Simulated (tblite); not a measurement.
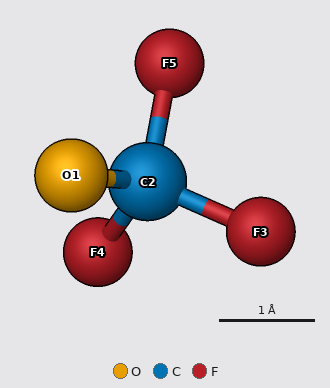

**Figure 1.** The structure as given in the input (ball-and-stick view, seen at a tilt; atoms are numbered from 1 in the order of the input). Bond lengths as drawn: C–F 1.34 to 1.37 Å and C–O 1.30 Å.

# Geometry relaxation of CF3O (charge −1)

CF3O (trifluoromethoxide anion), charge −1, SMILES [O-]C(F)(F)F, computed with GFN2-xTB geometry optimisation, gas phase (tblite 0.8.0).

## Input file
```
{"job": {"kind": "relax", "xc": "GFN2-xTB", "basis": "xTB"}, "charge": -1, "multiplicity": 1}
O     -0.065400    -1.069200    -0.815400
C     -0.007400    -0.025900    -0.034500
F     -0.096500     1.127100    -0.712100
F     -0.994500    -0.031300     0.890400
F      1.172500     0.002100     0.654400
```

The first line tells a small driver script what to run in tblite; the rest is the geometry in Å.

Run on 1 CPU thread, shared host.

Launch command:
```bash
OMP_NUM_THREADS=1 python <driver script> task.json out
```

## What the program printed
```
step      E/eV     max force
  0    -562.48196    7.628
  1    -562.92270    5.229
  2    -563.04729    1.688
  3    -563.07476    0.605
  4    -563.08402    0.207
  5    -563.08620    0.151
  6    -563.08720    0.040
  7    -563.08723    0.006
```

## Trajectory as extended XYZ (Å, eV, eV/Å), 8 frames, from step=0 to step=7
```
5
Properties=species:S:1:pos:R:3:forces:R:3 step=0 energy=-562.48196
O    -0.0654   -1.0692   -0.8154    0.0710   2.7600   1.9820
C    -0.0074   -0.0259   -0.0345   -0.0750  -6.3140  -4.2790
F    -0.0965    1.1271   -0.7121   -0.0300   1.8030   0.0650
F    -0.9945   -0.0313    0.8904   -0.6190   0.8460   1.2330
F     1.1725    0.0021    0.6544    0.6530   0.9050   1.0000
5
Properties=species:S:1:pos:R:3:forces:R:3 step=1 energy=-562.92270
O    -0.0643   -1.0298   -0.7871   -0.3040  -4.1440  -3.1750
C    -0.0085   -0.1161   -0.0957    0.2170   2.3480   1.8720
F    -0.0970    1.1529   -0.7112    0.0160   0.7390   0.2530
F    -1.0034   -0.0192    0.9080   -0.1460   0.5090   0.5420
F     1.1818    0.0151    0.6687    0.2170   0.5480   0.5080
5
Properties=species:S:1:pos:R:3:forces:R:3 step=2 energy=-563.04729
O    -0.0672   -1.0651   -0.8144   -0.0090   0.3190   0.2230
C    -0.0066   -0.1043   -0.0850   -0.0480  -1.3650  -0.9920
F    -0.0969    1.1632   -0.7086    0.0380   0.2770   0.3440
F    -1.0058   -0.0128    0.9154    0.1160   0.3730   0.1990
F     1.1850    0.0220    0.6754   -0.0970   0.3960   0.2260
5
Properties=species:S:1:pos:R:3:forces:R:3 step=3 energy=-563.07476
O    -0.0681   -1.0712   -0.8194   -0.0150   0.0280   0.0140
C    -0.0066   -0.1193   -0.0952   -0.0190  -0.4870  -0.3590
F    -0.0963    1.1701   -0.7034    0.0390   0.0140   0.2890
F    -1.0052   -0.0060    0.9204    0.1940   0.2150   0.0050
F     1.1848    0.0293    0.6804   -0.2000   0.2300   0.0510
5
Properties=species:S:1:pos:R:3:forces:R:3 step=4 energy=-563.08402
O    -0.0691   -1.0776   -0.8246   -0.0140  -0.1260  -0.0950
C    -0.0067   -0.1308   -0.1031    0.0010   0.0970   0.0650
F    -0.0953    1.1732   -0.6955    0.0300  -0.1160   0.1680
F    -1.0010    0.0011    0.9225    0.1690   0.0670  -0.0880
F     1.1807    0.0369    0.6835   -0.1850   0.0770  -0.0500
5
Properties=species:S:1:pos:R:3:forces:R:3 step=5 energy=-563.08620
O    -0.0695   -1.0802   -0.8267   -0.0070  -0.0730  -0.0530
C    -0.0067   -0.1331   -0.1048    0.0000   0.1250   0.0840
F    -0.0946    1.1722   -0.6908    0.0190  -0.0940   0.0850
F    -0.9973    0.0040    0.9217    0.1010   0.0170  -0.0690
F     1.1768    0.0400    0.6835   -0.1130   0.0250  -0.0470
5
Properties=species:S:1:pos:R:3:forces:R:3 step=6 energy=-563.08720
O    -0.0698   -1.0818   -0.8279   -0.0010   0.0010   0.0020
C    -0.0069   -0.1333   -0.1051   -0.0040   0.0340   0.0200
F    -0.0938    1.1699   -0.6867    0.0060  -0.0200   0.0010
F    -0.9934    0.0058    0.9199    0.0110  -0.0110  -0.0120
F     1.1725    0.0422    0.6826   -0.0120  -0.0040  -0.0110
5
Properties=species:S:1:pos:R:3:forces:R:3 step=7 energy=-563.08723
O    -0.0698   -1.0815   -0.8276   -0.0020   0.0030   0.0020
C    -0.0070   -0.1327   -0.1048   -0.0030   0.0050   0.0010
F    -0.0937    1.1694   -0.6867    0.0040  -0.0030  -0.0020
F    -0.9931    0.0056    0.9196    0.0010  -0.0060   0.0000
F     1.1722    0.0421    0.6823   -0.0010   0.0010  -0.0010
```

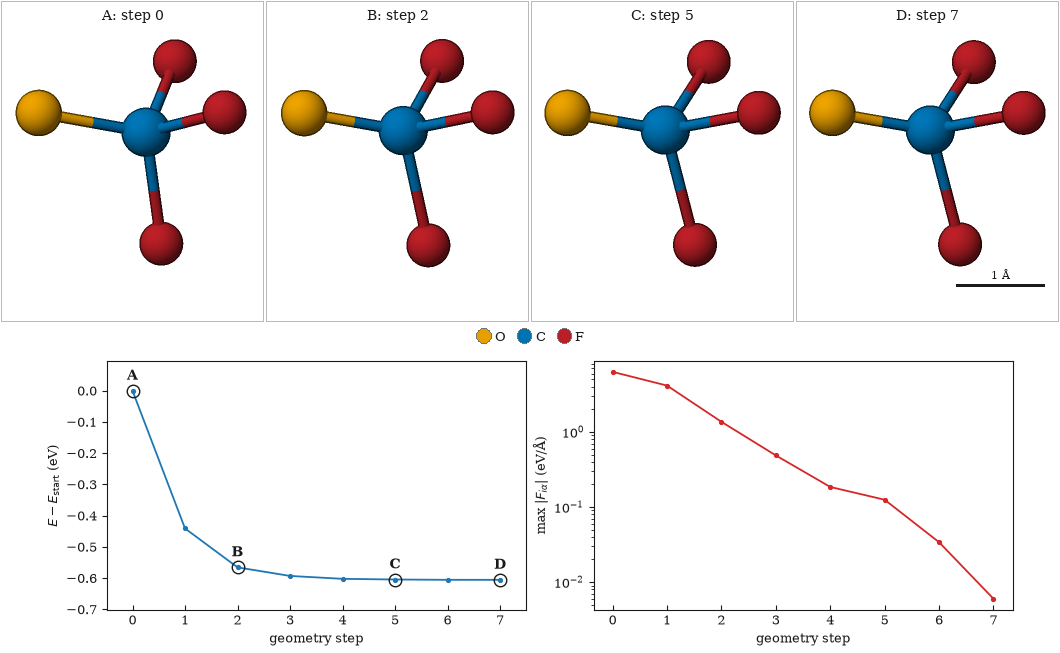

**Figure 2.** Frames of the relaxation (ball-and-stick view, seen at a tilt) above the curves, on which the letters mark them (steps are counted from 0).

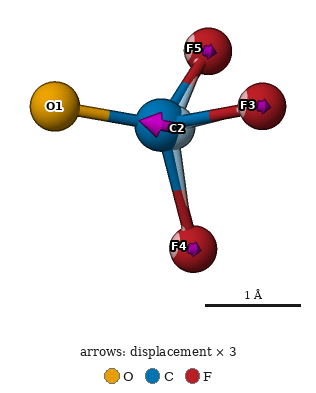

**Figure 3.** Start (faint) and end (solid) with the displacements as pink arrows, magnified 3 times (ball-and-stick view, seen at a tilt). The two geometries are laid on each other by the best rigid fit. The energy falls by 0.605 eV in 7 geometry steps. The largest force component goes from 6.3 to 0.006 eV/Å. The atom that moves furthest after the best rigid fit is C2 (0.13 Å). By element the largest moves are C 0.13 Å, F 0.05 Å, O 0.02 Å. Among the contacts that change: O1–C2 1.304 → 1.194 Å, C2–F3 1.340 → 1.429 Å, C2–F4 1.353 → 1.429 Å, C2–F5 1.367 → 1.428 Å. Among the angles that change: F3–C2–F4 107.5° → 99.3°, O1–C2–F5 110.9° → 118.3°, O1–C2–F3 112.5° → 118.3°. (Atoms are counted from 1 in the order of the input.)

## Key numbers

```csv
quantity,value
outcome,converged
total energy,−563.0872 eV
peak memory,0.18 GiB
```

The GFN2-xTB geometry optimisation behind this (5 atoms in its input) took 0.03 s (wall time) on one thread of Intel Xeon Platinum 8259CL. The machine was shared with other jobs, which can slow a run.
